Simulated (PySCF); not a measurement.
## EPR calculation of C4H4F4S (charge −1)

C4H4F4S, charge −1, multiplicity 2, computed with UKS B3LYP, pcH-1 on C F H S, non-relativistic, mean-field spin-orbit, GIAO (PySCF 2.14.0).

It belongs to a series of runs on one base structure; here: electron added.

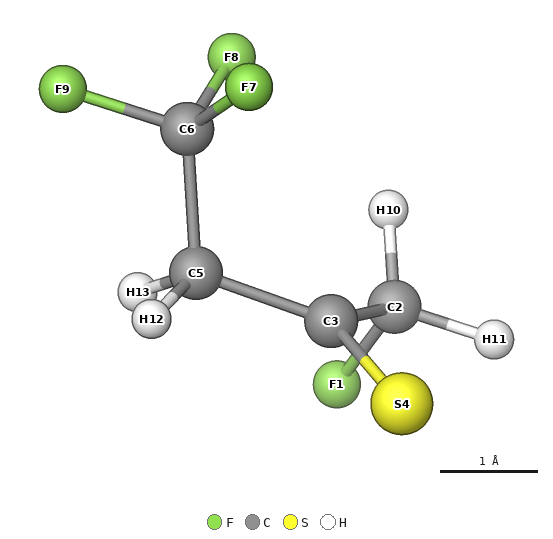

**Figure 1.** The structure (ball-and-stick view, seen at a tilt; atoms are numbered from 1 in the order of the input).

Input:
```
{"job": {"kind": "epr", "basis": "pcH-1"}, "charge": -1, "multiplicity": 2}
F     -1.816390     0.034448     1.903837
C     -1.628684     0.401316     0.505559
C     -0.806623    -0.543153    -0.241174
S     -1.491463    -1.594531    -1.387518
C      0.645777    -0.676278     0.112052
C      1.522139     0.408231    -0.490169
F      1.501961     0.470960    -1.827693
F      1.229274     1.653045    -0.058620
F      2.840646     0.241039    -0.166804
H     -1.196564     1.408105     0.598922
H     -2.641547     0.449557     0.103807
H      1.029011    -1.626592    -0.267045
H      0.808075    -0.625661     1.197120
```

The first line tells a small driver script what to run in PySCF; the rest is the geometry in Å.

Machine: 1 CPU thread, shared host.

Run as:
```bash
OMP_NUM_THREADS=1 python <driver script> task.json out
```

What the program printed:
```
UKS, coarse grid
  cycle   1  E = -952.24383983  |g| = 7.79e-01
  cycle   2  E = -951.99624097  |g| = 1.23e+00
  cycle   3  E = -952.45284518  |g| = 8.90e-02
  cycle   4  E = -952.45507814  |g| = 6.45e-02
  cycle   5  E = -952.45687600  |g| = 1.89e-02
  cycle   6  E = -952.45704721  |g| = 5.10e-03
  cycle   7  E = -952.45705844  |g| = 1.31e-03
  cycle   8  E = -952.45705769  |g| = 6.42e-04
UKS, final grid
  cycle   1  E = -952.45711112  |g| = 9.49e-04
  cycle   2  E = -952.45711036  |g| = 1.61e-03
  cycle   3  E = -952.45711150  |g| = 1.62e-04
  cycle   4  E = -952.45711152  |g| = 3.49e-05
  cycle   5  E = -952.45711152  |g| = 2.45e-05
E = -952.45711152 Eh   <S^2> = 0.7534 (exact 0.7500)
g shifts (ppm)      1          2          3
  rmc          -203       -203       -203
  gc             -2         62         65
  oz_so        -247       7731      16922
  total        -451       7591      16785
hyperfine (MHz)  atom isotope    a_iso     a_fc   dipolar eigenvalues
    0   19F     353.52     352.73    -87.04    -83.74    170.78
    1   13C      -3.13      -3.09     -3.39     -0.11      3.51
    2   13C      53.10      52.64    -49.86    -48.36     98.22
    3   33S       7.52       7.08    -41.33    -37.18     78.51
    4   13C     -21.84     -21.86     -1.05     -0.82      1.87
    5   13C      55.36      55.37     -2.86     -2.13      5.00
    6   19F      -2.18      -2.18     -4.49      0.01      4.47
    7   19F      -0.19      -0.18     -3.27      0.48      2.78
    8   19F      15.07      15.09     -7.79     -7.48     15.27
    9    1H      30.66      30.67     -5.43     -1.38      6.81
   10    1H      -1.40      -1.40     -3.98     -3.16      7.15
   11    1H       7.49       7.47     -3.16     -2.97      6.12
   12    1H      33.36      33.36     -3.44     -2.99      6.43
```

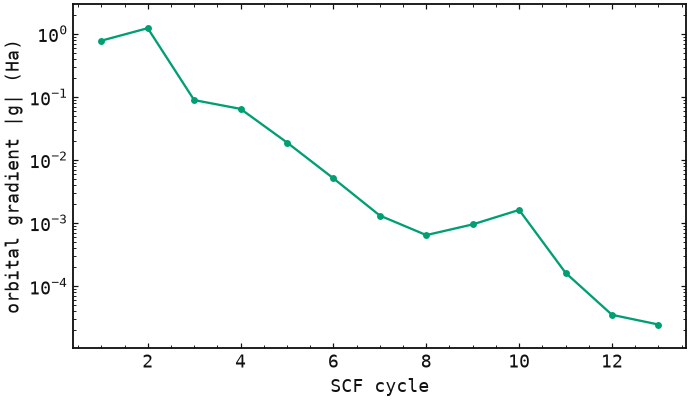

**Figure 2.** Convergence of the self-consistent field: orbital gradient |g| against the SCF cycle. All cycles printed in the log are drawn one after another.

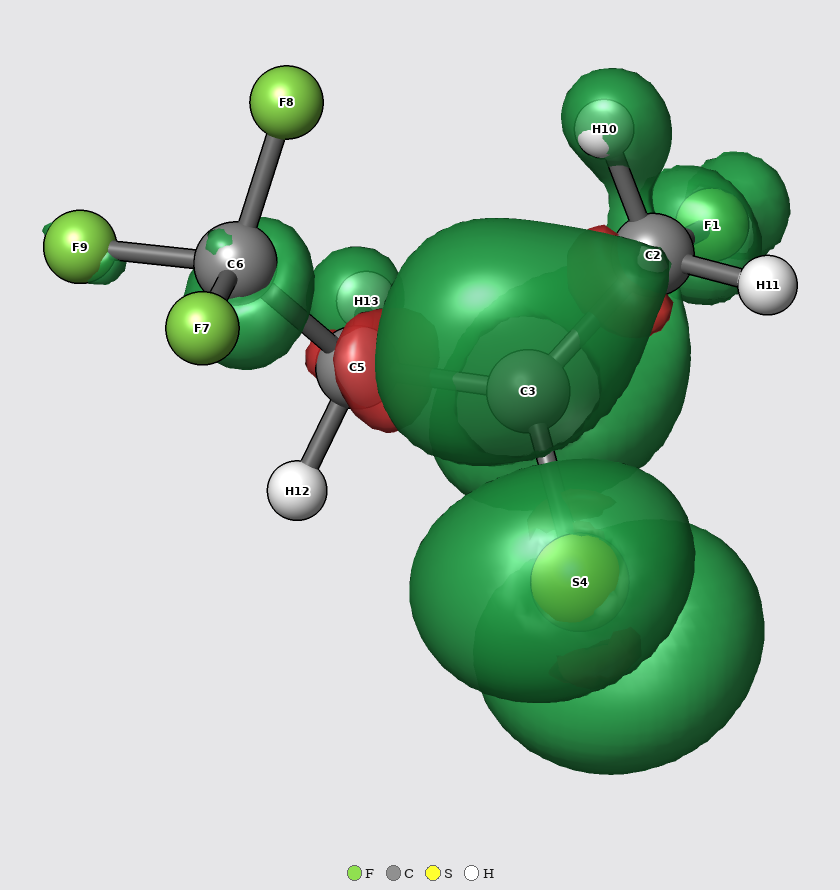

**Figure 3.** Isosurfaces of the spin density (α minus β) at +0.01 (green) and −0.01 e/Å³ (red), seen face on. The unpaired spin (1 electron) lies mostly on S4 (about 0.4) and C3 (about 0.4), in electrons by Hirshfeld's partition.

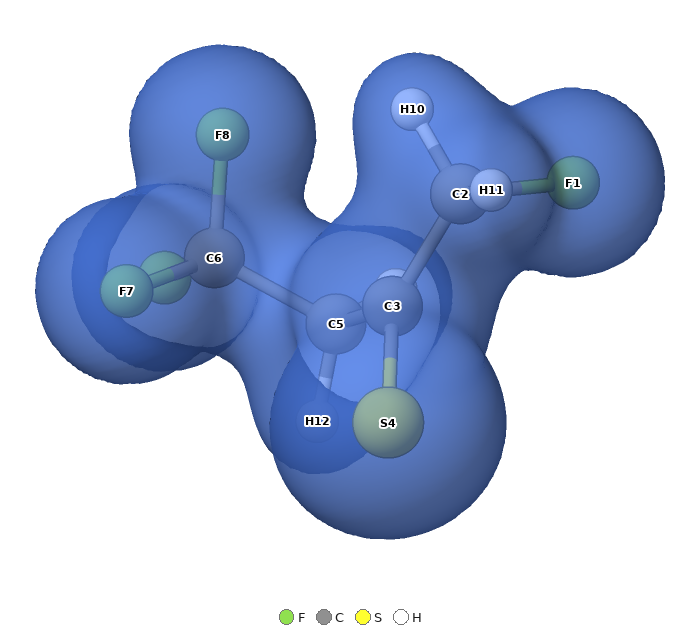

**Figure 4.** Isosurface of the electron density at 0.2 e/Å³ (blue), seen at an oblique angle. At this value the surface is in one piece. On the grid the lowest density along these lines, outside the cores, is 1.9 e/Å³ (C–F, 1.34 Å), 1.9 e/Å³ (C–C, 1.46 Å), 1.4 e/Å³ (C–S, 1.70 Å) and 1.9 e/Å³ (C–H, 1.09 Å).

Key numbers:

- outcome: converged
- total energy: −952.457112 hartree
- ⟨S²⟩: 0.753
- isotropic g: 2.0103
- wall time: 84 s
- peak memory: 0.97 GiB

Hardware: one thread of Arm Neoverse V2. The machine was shared with other jobs.
